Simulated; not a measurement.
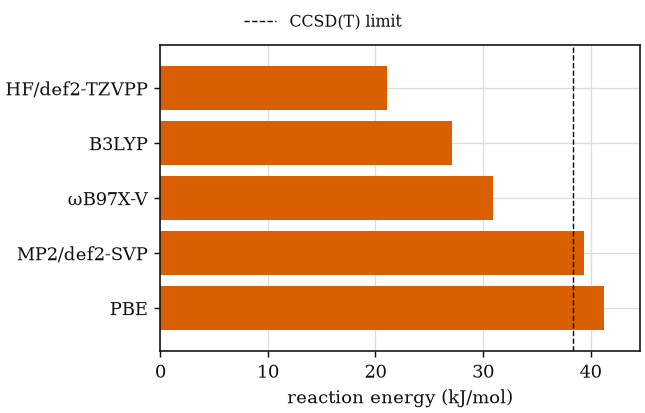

Electronic reaction energy of SiSbH₄F (F[SiH2][SbH2]) + H₂O (O) → SbH₃O ([OH][SbH2]) + SiH₃F (F[SiH3]) (SMILES in brackets) at several levels (functionals in def2-TZVPP unless a basis is named), isolated molecules at PBE0-D4 triple-zeta geometries, minima by their frequencies, no zero-point or thermal terms. The line is frozen-core CCSD(T) at the basis limit (MP2 extrapolated from triple and quadruple zeta, plus CCSD(T) less MP2 in a smaller set). No dispersion term is added to B3LYP and PBE. The distance of MP2/def2-SVP to the limit includes basis error. Core potentials past Kr.

Q: What do zero-point energy and temperature add?

A: Zero-point change −2.4 kJ/mol; at 298.15 K and 1 bar the CCSD(T) limit plus thermal terms gives an enthalpy of reaction of 32.5 and a free energy of 33.0 kJ/mol (harmonic PBE0-D4 modes, ideal gas).

Q: Give the values.

A:
| level | kJ/mol | less CCSD(T) limit |
| --- | --- | --- |
| HF/def2-TZVPP | 21.0 | −17.3 |
| B3LYP | 27.1 | −11.3 |
| ωB97X-V | 30.9 | −7.5 |
| MP2/def2-SVP | 39.4 | 1.0 |
| PBE | 41.3 | 2.9 |
| CCSD(T) limit | 38.4 | 0.0 |

Caveats: outer-core shells are correlated without core-valence functions, which makes the correlated values less sure; spin-orbit coupling is left out, and with Sb it can shift these values.
